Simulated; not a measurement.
**Run report: BiS3, geometry relaxation (part 1 of 2)**

- system: BiS3 (8 atoms in the cell)
- method: DFT PBE, scalar-relativistic, plane waves, PAW

The structure was made by swapping elements on the sites of another compound; it need not be a known phase. The run did not end well. It belongs to a series of runs on one base structure; here: BiF3 (D0_3) type (Fm-3m, No. 225); cell x2, atoms moved at random (sigma 0.1 Å) and cell strained at random (1.5 %), then relaxed without symmetry. Figures and captions count atoms from 1; the log counts them from 0 in places.

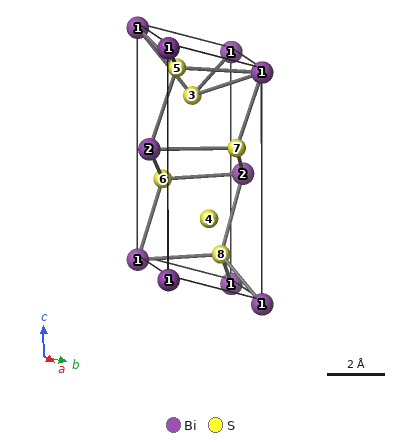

Figure 1. The input geometry (ball-and-stick view of the cell of the calculation, set on other vectors, seen slightly off an axis; atoms are numbered from 1 in the order of the input).

## Input
```yaml
crystal:
  lattice:
    - [0.0248831932, 3.4035608136, 3.4153714624]
    - [3.3435465495, 3.376012641, 0.0524313658]
    - [-3.3922723694, 6.7483197361, -3.3814527646]
  atoms:
    - { symbol: Bi, position: [0.0041330655, -0.0123097106, 0.9802607102] }
    - { symbol: Bi, position: [0.5354779636, 0.4863110015, 0.4939766228] }
    - { symbol: S, position: [0.7446837362, 0.749788849, 0.7630225055] }
    - { symbol: S, position: [0.2269316413, 0.2596105247, 0.2780837979] }
    - { symbol: S, position: [0.4108487886, 0.3579864165, 0.8834997452] }
    - { symbol: S, position: [0.8700635332, 0.8999765321, 0.3634395296] }
    - { symbol: S, position: [0.1201280465, 0.1063013772, 0.6196175441] }
    - { symbol: S, position: [0.587733225, 0.6523350097, 0.1180995447] }
basis:
  ecutwfc: 420
kpoints:
  mp_grid: { grid: [6, 6, 6] }
hamiltonian:
  xc: pbe
scf:
  occupations: { method: gaussian, width: 0.1 }
output:
  forces: true
  stress: true
  eigenvalues: true
relax:
  adjacent_minimum: "off"
  f_tol: 0.015
  max_steps: 120
  cell: { stress_tol: 0.15 }
```

Hardware: 1 thread of Arm Neoverse V1, 24 GiB of memory available, shared host.

Run as:
```bash
dft run input.yaml --threads 1 --pin off --max-ram 2560MiB --backend cpu --events-out ev --progress --plain --runs-dir out
```

## Output
```
Engine: dft, aarch64-unknown-linux-gnu
Pseudopotentials: kind: paw
Pseudopotential: Bi, paw, valence charge 15, recommended cutoff 420 eV (normal), Bi.paw
Pseudopotential: S, paw, valence charge 6, recommended cutoff 420 eV (normal), S.paw
Functional definition: PBE
  parameter kappa = 0.804
  parameter beta = 0.06672455060314922
  exchange = pbe_x(kappa = kappa, mu = beta*pi^2/3)
  correlation = pbe_c(beta = beta)
Crystal: 8 atoms, lattice volume = 153.759 Å³
Basis set: ecut = 420 eV, 2959 PW (Γ), exchange–correlation on 72×64×120 points (8 copies of the dense FFT grid, shifted against one another)
Bands: 41, of which v1, the nominal top of the filled ones, is band 33 counted from 1 (32 counted from 0)
Symmetry: 1 space group operations
Space group: P1 (ITA 1), of the structure as read, at distance tolerance 5.4e-5 Å
k-points: 112 of 216 (time reversal used)
Non-local potential: Bi, projectors of the file, l = 0: 2, l = 1: 2, l = 2: 2, l = 3: 2
Non-local potential: S, projectors of the file, l = 0: 2, l = 1: 2, l = 2: 2
PAW form: soft (Blöchl's): semilocal exchange-correlation on the pseudo side does not see the compensation charge
PAW one-centre angular grid: Bi, 590 points (default); XC on 64 Gauss nodes
PAW one-centre angular grid: S, 110 points (default); XC on 64 Gauss nodes
Initial density: superposition of atomic densities (neutral atoms: chi_scale 0, normalization atom), corrected by the library's trained network
Initial wavefunctions: pseudopotential atomic-orbital guess
Functional: x = pbe(κ = 0.804, μ = 0.2195149727645171), c = pbe(β = 0.06672455060314922)
SCF iter   1: F=—  HF=-30201.338507 eV  |F-HF|=—  |Δ(HF+E_count)|=         —  Δρ=3.37e-3  dr2=1.59e-2  ethr=1.77e-3  ⟨swp⟩=8.3  Hψ=20523  notcnv=0  defer=1
preconditioner: auto → Kerker (q_TF=auto, 2.370 Å⁻¹)  [metal: Δε(μ)=0.006 eV  Ē_g=13.321 eV  σ=0.100 eV  W_gap=0.04  n_scr=28 (ndim 8)  ℏωp=24.3 eV  f_vac=0.000  D(μ)=7.21/eV (n_scr^D=60)]
SCF iter   2: F=—  HF=-30201.335650 eV  |F-HF|=—  |Δ(HF+E_count)|=   2.86e-3  Δρ=1.81e-3  dr2=5.24e-3  ethr=2.40e-5  ⟨swp⟩=1.9  Hψ=8481  notcnv=0  defer=2
SCF iter   3: F=—  HF=-30201.335355 eV  |F-HF|=—  |Δ(HF+E_count)|=   2.95e-4  Δρ=3.14e-4  dr2=1.89e-4  ethr=7.93e-6  ⟨swp⟩=2.9  Hψ=7161  notcnv=0  defer=2
SCF iter   4: F=—  HF=-30201.335325 eV  |F-HF|=—  |Δ(HF+E_count)|=   2.97e-5  Δρ=1.25e-4  dr2=3.11e-5  ethr=2.87e-7  ⟨swp⟩=2.4  Hψ=8182  notcnv=0  defer=2
SCF iter   5: F=—  HF=-30201.335387 eV  |F-HF|=—  |Δ(HF+E_count)|=   6.15e-5  Δρ=3.04e-5  dr2=1.34e-6  ethr=4.71e-8  ⟨swp⟩=3.0  Hψ=8332  notcnv=0  defer=2
SCF iter   6: F=-30201.335387 eV  HF=-30201.335387 eV  |F-HF|=1.80e-8  |Δ(HF+E_count)|=   1.78e-8  Δρ=5.71e-6  dr2=7.73e-8  ethr=1.52e-10  ⟨swp⟩=8.0  Hψ=23540  notcnv=0
SCF 1 converged in 6 iterations: F = -30201.335387 eV  dr2 = 7.73e-8
  greatest PAW one-centre occupation: 0.990 electrons in one spin orbital (limit 2), on the Bi atom at site 0 (counted from 0), in its partial waves of l = 2
relax step   1: F+E_penalty+E_count = -30201.33538662 eV  Δ(F+E_penalty+E_count) = +0.000e0 eV  max|allowed force component| = 6.062e-1 eV/Å  Δτ_max = 0.0000 Å  P = +4.641 GPa  Ω = 153.759 Å³  (6 SCF iters, dr2 threshold 1.00e-7 eV, accepted)
Crystal: 8 atoms, lattice volume = 165.618 Å³
Basis set: ecut = 420 eV, 3223 PW (Γ), exchange–correlation on 72×64×120 points (8 copies of the dense FFT grid, shifted against one another)
Initial density: handed on by an earlier stage of this run
Initial wavefunctions: those handed on with the density
iter 1 solved again at ethr=2.97e-4 eV; its pass at ethr=3.10e-3 eV (dr2=1.96e-1 eV) is discarded
SCF iter   1: F=—  HF=-30201.860505 eV  |F-HF|=—  |Δ(HF+E_count)|=         —  Δρ=8.44e-3  dr2=1.96e-1  ethr=2.97e-4  ⟨swp⟩=1.0  Hψ=26766  notcnv=0
preconditioner: auto → Kerker (q_TF=auto, 2.340 Å⁻¹)  [metal: Δε(μ)=0.011 eV  Ē_g=13.035 eV  σ=0.100 eV  W_gap=0.06  n_scr=28 (ndim 8)  ℏωp=23.4 eV  f_vac=0.000  D(μ)=5.94/eV (n_scr^D=40)]
SCF iter   2: F=—  HF=-30201.842262 eV  |F-HF|=—  |Δ(HF+E_count)|=   1.82e-2  Δρ=4.65e-3  dr2=6.67e-2  ethr=2.97e-4  ⟨swp⟩=1.0  Hψ=4592  notcnv=0
SCF iter   3: F=—  HF=-30201.833563 eV  |F-HF|=—  |Δ(HF+E_count)|=   8.70e-3  Δρ=6.56e-4  dr2=1.27e-3  ethr=1.01e-4  ⟨swp⟩=1.0  Hψ=4592  notcnv=0
SCF iter   4: F=—  HF=-30201.833508 eV  |F-HF|=—  |Δ(HF+E_count)|=   5.51e-5  Δρ=1.33e-4  dr2=3.96e-5  ethr=1.93e-6  ⟨swp⟩=2.6  Hψ=7917  notcnv=0
SCF iter   5: F=—  HF=-30201.833555 eV  |F-HF|=—  |Δ(HF+E_count)|=   4.71e-5  Δρ=3.96e-5  dr2=4.72e-6  ethr=6.00e-8  ⟨swp⟩=2.2  Hψ=8200  notcnv=0
SCF iter   6: F=-30201.833556 eV  HF=-30201.833556 eV  |F-HF|=1.90e-7  |Δ(HF+E_count)|=   4.53e-7  Δρ=9.41e-6  dr2=3.90e-7  ethr=1.21e-9  ⟨swp⟩=7.2  Hψ=20850  notcnv=0
SCF 2 converged in 6 iterations: F = -30201.833556 eV  dr2 = 3.90e-7
  greatest PAW one-centre occupation: 0.989 electrons in one spin orbital (limit 2), on the Bi atom at site 0 (counted from 0), in its partial waves of l = 2
relax step   2: F+E_penalty+E_count = -30201.83355564 eV  Δ(F+E_penalty+E_count) = -4.982e-1 eV  max|allowed force component| = 7.775e-1 eV/Å  Δτ_max = 0.1111 Å  P = -1.728 GPa  Ω = 165.618 Å³  energy of the carried Pulay correction = -1.674e-3 eV  (6 SCF iters, dr2 threshold 8.00e-7 eV, accepted)
Crystal: 8 atoms, lattice volume = 172.331 Å³
Basis set: ecut = 420 eV, 3355 PW (Γ), exchange–correlation on 72×64×120 points (8 copies of the dense FFT grid, shifted against one another)
iter 1 solved again at ethr=4.47e-4 eV; its pass at ethr=3.10e-3 eV (dr2=2.95e-1 eV) is discarded
SCF iter   1: F=—  HF=-30202.928172 eV  |F-HF|=—  |Δ(HF+E_count)|=         —  Δρ=1.23e-2  dr2=2.94e-1  ethr=4.47e-4  ⟨swp⟩=1.0  Hψ=28015  notcnv=0
preconditioner: auto → Kerker (q_TF=auto, 2.325 Å⁻¹)  [metal: Δε(μ)=0.004 eV  Ē_g=7.969 eV  σ=0.100 eV  W_gap=0.02  n_scr=28 (ndim 8)  ℏωp=19.2 eV  f_vac=0.000  D(μ)=4.61/eV (n_scr^D=28)]
SCF iter   2: F=—  HF=-30202.891251 eV  |F-HF|=—  |Δ(HF+E_count)|=   3.69e-2  Δρ=6.83e-3  dr2=1.01e-1  ethr=4.46e-4  ⟨swp⟩=1.0  Hψ=4592  notcnv=0
SCF iter   3: F=—  HF=-30202.873722 eV  |F-HF|=—  |Δ(HF+E_count)|=   1.75e-2  Δρ=8.67e-4  dr2=2.33e-3  ethr=1.52e-4  ⟨swp⟩=2.0  Hψ=7182  notcnv=0
SCF iter   4: F=—  HF=-30202.873682 eV  |F-HF|=—  |Δ(HF+E_count)|=   3.95e-5  Δρ=1.99e-4  dr2=8.40e-5  ethr=3.53e-6  ⟨swp⟩=2.3  Hψ=6710  notcnv=0
SCF iter   5: F=—  HF=-30202.873735 eV  |F-HF|=—  |Δ(HF+E_count)|=   5.32e-5  Δρ=5.12e-5  dr2=7.96e-6  ethr=1.27e-7  ⟨swp⟩=2.0  Hψ=7674  notcnv=0
SCF iter   6: F=-30202.873737 eV  HF=-30202.873737 eV  |F-HF|=1.88e-7  |Δ(HF+E_count)|=   1.44e-6  Δρ=1.26e-5  dr2=5.80e-7  ethr=1.21e-9  ⟨swp⟩=7.1  Hψ=22035  notcnv=0
SCF 3 converged in 6 iterations: F = -30202.873737 eV  dr2 = 5.80e-7
  greatest PAW one-centre occupation: 0.989 electrons in one spin orbital (limit 2), on the Bi atom at site 1 (counted from 0), in its partial waves of l = 2
relax step   3: F+E_penalty+E_count = -30202.87373663 eV  Δ(F+E_penalty+E_count) = -1.040e0 eV  max|allowed force component| = 1.195e0 eV/Å  Δτ_max = 0.1929 Å  P = -2.717 GPa  Ω = 172.331 Å³  energy of the carried Pulay correction = -2.567e-3 eV  (6 SCF iters, dr2 threshold 8.00e-7 eV, accepted)
Crystal: 8 atoms, lattice volume = 177.800 Å³
Basis set: ecut = 420 eV, 3473 PW (Γ), exchange–correlation on 72×64×120 points (8 copies of the dense FFT grid, shifted against one another)
iter 1 solved again at ethr=4.31e-4 eV; its pass at ethr=3.10e-3 eV (dr2=2.84e-1 eV) is discarded
SCF iter   1: F=—  HF=-30203.491472 eV  |F-HF|=—  |Δ(HF+E_count)|=         —  Δρ=1.03e-2  dr2=2.85e-1  ethr=4.31e-4  ⟨swp⟩=1.0  Hψ=27116  notcnv=0
preconditioner: auto → Kerker (q_TF=auto, 2.313 Å⁻¹)  [metal: Δε(μ)=0.005 eV  Ē_g=8.336 eV  σ=0.100 eV  W_gap=0.03  n_scr=28 (ndim 8)  ℏωp=18.9 eV  f_vac=0.000  D(μ)=4.70/eV (n_scr^D=28)]
SCF iter   2: F=—  HF=-30203.451691 eV  |F-HF|=—  |Δ(HF+E_count)|=   3.98e-2  Δρ=5.73e-3  dr2=9.73e-2  ethr=4.31e-4  ⟨swp⟩=1.0  Hψ=4592  notcnv=0
SCF iter   3: F=—  HF=-30203.433185 eV  |F-HF|=—  |Δ(HF+E_count)|=   1.85e-2  Δρ=8.36e-4  dr2=3.20e-3  ethr=1.47e-4  ⟨swp⟩=2.3  Hψ=6426  notcnv=0
SCF iter   4: F=—  HF=-30203.432928 eV  |F-HF|=—  |Δ(HF+E_count)|=   2.57e-4  Δρ=2.19e-4  dr2=1.36e-4  ethr=4.85e-6  ⟨swp⟩=2.3  Hψ=6890  notcnv=0
SCF iter   5: F=—  HF=-30203.432980 eV  |F-HF|=—  |Δ(HF+E_count)|=   5.24e-5  Δρ=5.74e-5  dr2=1.27e-5  ethr=2.06e-7  ⟨swp⟩=2.2  Hψ=7127  notcnv=0
SCF iter   6: F=—  HF=-30203.432982 eV  |F-HF|=—  |Δ(HF+E_count)|=   2.18e-6  Δρ=1.57e-5  dr2=8.71e-7  ethr=1.92e-8  ⟨swp⟩=2.0  Hψ=6091  notcnv=0
SCF iter   7: F=-30203.432982 eV  HF=-30203.432982 eV  |F-HF|=4.15e-9  |Δ(HF+E_count)|=   2.08e-7  Δρ=3.90e-6  dr2=5.52e-8  ethr=1.21e-9  ⟨swp⟩=6.0  Hψ=19073  notcnv=0
SCF 4 converged in 7 iterations: F = -30203.432982 eV  dr2 = 5.52e-8
relax step   4: F+E_penalty+E_count = -30203.43298246 eV  Δ(F+E_penalty+E_count) = -5.592e-1 eV  max|allowed force component| = 1.284e0 eV/Å  Δτ_max = 0.1949 Å  P = +0.289 GPa  Ω = 177.800 Å³  energy of the carried Pulay correction = -3.269e-3 eV  (7 SCF iters, dr2 threshold 8.00e-7 eV, accepted)
Crystal: 8 atoms, lattice volume = 174.729 Å³
Basis set: ecut = 420 eV, 3417 PW (Γ), exchange–correlation on 72×64×120 points (8 copies of the dense FFT grid, shifted against one another)
iter 1 solved again at ethr=3.60e-4 eV; its pass at ethr=3.10e-3 eV (dr2=2.38e-1 eV) is discarded
SCF iter   1: F=—  HF=-30203.791651 eV  |F-HF|=—  |Δ(HF+E_count)|=         —  Δρ=1.21e-2  dr2=2.38e-1  ethr=3.60e-4  ⟨swp⟩=1.0  Hψ=28139  notcnv=0
preconditioner: auto → Kerker (q_TF=auto, 2.320 Å⁻¹)  [metal: Δε(μ)=0.013 eV  Ē_g=8.432 eV  σ=0.100 eV  W_gap=0.07  n_scr=30 (ndim 8)  ℏωp=19.1 eV  f_vac=0.000  D(μ)=2.84/eV (n_scr^D=16)]
SCF iter   2: F=—  HF=-30203.764696 eV  |F-HF|=—  |Δ(HF+E_count)|=   2.70e-2  Δρ=6.75e-3  dr2=8.73e-2  ethr=3.60e-4  ⟨swp⟩=1.0  Hψ=4592  notcnv=0
SCF iter   3: F=—  HF=-30203.753423 eV  |F-HF|=—  |Δ(HF+E_count)|=   1.13e-2  Δρ=9.46e-4  dr2=4.38e-3  ethr=1.32e-4  ⟨swp⟩=2.0  Hψ=7146  notcnv=0
SCF iter   4: F=—  HF=-30203.753158 eV  |F-HF|=—  |Δ(HF+E_count)|=   2.65e-4  Δρ=2.73e-4  dr2=3.60e-4  ethr=6.64e-6  ⟨swp⟩=2.0  Hψ=6726  notcnv=0
SCF iter   5: F=—  HF=-30203.753244 eV  |F-HF|=—  |Δ(HF+E_count)|=   8.68e-5  Δρ=8.03e-5  dr2=2.37e-5  ethr=5.46e-7  ⟨swp⟩=2.2  Hψ=6769  notcnv=0
SCF iter   6: F=—  HF=-30203.753249 eV  |F-HF|=—  |Δ(HF+E_count)|=   4.39e-6  Δρ=2.27e-5  dr2=1.83e-6  ethr=3.59e-8  ⟨swp⟩=2.7  Hψ=7983  notcnv=0
SCF iter   7: F=-30203.753249 eV  HF=-30203.753249 eV  |F-HF|=4.28e-8  |Δ(HF+E_count)|=   4.02e-7  Δρ=5.88e-6  dr2=1.74e-7  ethr=1.21e-9  ⟨swp⟩=7.2  Hψ=19915  notcnv=0
SCF 5 converged in 7 iterations: F = -30203.753249 eV  dr2 = 1.74e-7
relax step   5: F+E_penalty+E_count = -30203.75324913 eV  Δ(F+E_penalty+E_count) = -3.203e-1 eV  max|allowed force component| = 2.848e-1 eV/Å  Δτ_max = 0.2000 Å  P = +1.494 GPa  Ω = 174.729 Å³  energy of the carried Pulay correction = -2.877e-3 eV  (7 SCF iters, dr2 threshold 8.00e-7 eV, accepted)
Crystal: 8 atoms, lattice volume = 180.050 Å³
Basis set: ecut = 420 eV, 3531 PW (Γ), exchange–correlation on 72×64×120 points (8 copies of the dense FFT grid, shifted against one another)
iter 1 solved again at ethr=1.86e-4 eV; its pass at ethr=3.10e-3 eV (dr2=1.23e-1 eV) is discarded
SCF iter   1: F=—  HF=-30203.834708 eV  |F-HF|=—  |Δ(HF+E_count)|=         —  Δρ=1.06e-2  dr2=1.23e-1  ethr=1.86e-4  ⟨swp⟩=1.0  Hψ=27662  notcnv=0
preconditioner: auto → Kerker (q_TF=auto, 2.308 Å⁻¹)  [metal: Δε(μ)=0.008 eV  Ē_g=8.425 eV  σ=0.100 eV  W_gap=0.04  n_scr=34 (ndim 8)  ℏωp=18.8 eV  f_vac=0.000  D(μ)=4.22/eV (n_scr^D=28)]
SCF iter   2: F=—  HF=-30203.816932 eV  |F-HF|=—  |Δ(HF+E_count)|=   1.78e-2  Δρ=5.88e-3  dr2=4.13e-2  ethr=1.86e-4  ⟨swp⟩=1.0  Hψ=4592  notcnv=0
SCF iter   3: F=—  HF=-30203.809955 eV  |F-HF|=—  |Δ(HF+E_count)|=   6.98e-3  Δρ=6.81e-4  dr2=1.32e-3  ethr=6.25e-5  ⟨swp⟩=2.2  Hψ=7205  notcnv=0
SCF iter   4: F=—  HF=-30203.810079 eV  |F-HF|=—  |Δ(HF+E_count)|=   1.24e-4  Δρ=1.91e-4  dr2=1.17e-4  ethr=1.99e-6  ⟨swp⟩=2.0  Hψ=6944  notcnv=0
SCF iter   5: F=—  HF=-30203.810045 eV  |F-HF|=—  |Δ(HF+E_count)|=   3.35e-5  Δρ=5.05e-5  dr2=7.94e-6  ethr=1.78e-7  ⟨swp⟩=2.7  Hψ=7002  notcnv=0
SCF iter   6: F=-30203.810049 eV  HF=-30203.810049 eV  |F-HF|=8.45e-8  |Δ(HF+E_count)|=   3.78e-6  Δρ=1.44e-5  dr2=7.91e-7  ethr=1.21e-9  ⟨swp⟩=7.2  Hψ=22213  notcnv=0
SCF 6 converged in 6 iterations: F = -30203.810049 eV  dr2 = 7.91e-7
relax step   6: F+E_penalty+E_count = -30203.81004893 eV  Δ(F+E_penalty+E_count) = -5.680e-2 eV  max|allowed force component| = 3.505e-1 eV/Å  Δτ_max = 0.2000 Å  P = +0.668 GPa  Ω = 180.050 Å³  energy of the carried Pulay correction = -3.551e-3 eV  (6 SCF iters, dr2 threshold 8.00e-7 eV, accepted)
Crystal: 8 atoms, lattice volume = 187.862 Å³
Basis set: ecut = 420 eV, 3677 PW (Γ), exchange–correlation on 72×64×120 points (8 copies of the dense FFT grid, shifted against one another)
iter 1 solved again at ethr=2.63e-3 eV; its pass at ethr=3.10e-3 eV (dr2=1.74e0 eV) is discarded
SCF iter   1: F=—  HF=-30204.187051 eV  |F-HF|=—  |Δ(HF+E_count)|=         —  Δρ=1.61e-2  dr2=1.74e0  ethr=2.63e-3  ⟨swp⟩=1.0  Hψ=27632  notcnv=0
preconditioner: auto → Kerker (q_TF=auto, 2.292 Å⁻¹)  [metal: Δε(μ)=0.011 eV  Ē_g=8.415 eV  σ=0.100 eV  W_gap=0.06  n_scr=34 (ndim 8)  ℏωp=18.4 eV  f_vac=0.000  D(μ)=2.93/eV (n_scr^D=16)]
SCF iter   2: F=—  HF=-30204.073916 eV  |F-HF|=—  |Δ(HF+E_count)|=   1.13e-1  Δρ=8.48e-3  dr2=6.29e-1  ethr=2.63e-3  ⟨swp⟩=1.0  Hψ=4592  notcnv=0
SCF iter   3: F=—  HF=-30204.018406 eV  |F-HF|=—  |Δ(HF+E_count)|=   5.55e-2  Δρ=1.95e-3  dr2=9.85e-3  ethr=9.53e-4  ⟨swp⟩=1.5  Hψ=5050  notcnv=0  defer=8
SCF iter   4: F=—  HF=-30204.017473 eV  |F-HF|=—  |Δ(HF+E_count)|=   9.33e-4  Δρ=5.57e-4  dr2=4.45e-3  ethr=1.49e-5  ⟨swp⟩=2.4  Hψ=7226  notcnv=0  defer=8
SCF iter   5: F=—  HF=-30204.017213 eV  |F-HF|=—  |Δ(HF+E_count)|=   2.60e-4  Δρ=2.10e-4  dr2=1.63e-4  ethr=6.75e-6  ⟨swp⟩=1.0  Hψ=4414  notcnv=0  defer=8
SCF iter   6: F=—  HF=-30204.017231 eV  |F-HF|=—  |Δ(HF+E_count)|=   1.79e-5  Δρ=5.61e-5  dr2=1.61e-5  ethr=2.47e-7  ⟨swp⟩=2.0  Hψ=6315  notcnv=0  defer=8
SCF iter   7: F=—  HF=-30204.017232 eV  |F-HF|=—  |Δ(HF+E_count)|=   1.62e-6  Δρ=1.90e-5  dr2=2.57e-6  ethr=2.43e-8  ⟨swp⟩=2.8  Hψ=7132  notcnv=0  defer=8
SCF iter   8: F=-30204.017232 eV  HF=-30204.017232 eV  |F-HF|=1.24e-7  |Δ(HF+E_count)|=   1.09e-7  Δρ=7.16e-6  dr2=3.33e-7  ethr=1.21e-9  ⟨swp⟩=9.7  Hψ=20156  notcnv=0
SCF 7 converged in 8 iterations: F = -30204.017232 eV  dr2 = 3.33e-7
  greatest PAW one-centre occupation: 0.990 electrons in one spin orbital (limit 2), on the Bi atom at site 1 (counted from 0), in its partial waves of l = 2
```

Cost: the PBE cell relaxation behind this (8 atoms in its input) was stopped at its time limit after 14 min of wall time on one thread of Arm Neoverse V1. The machine was shared, so the time is rough. The program was a development build.
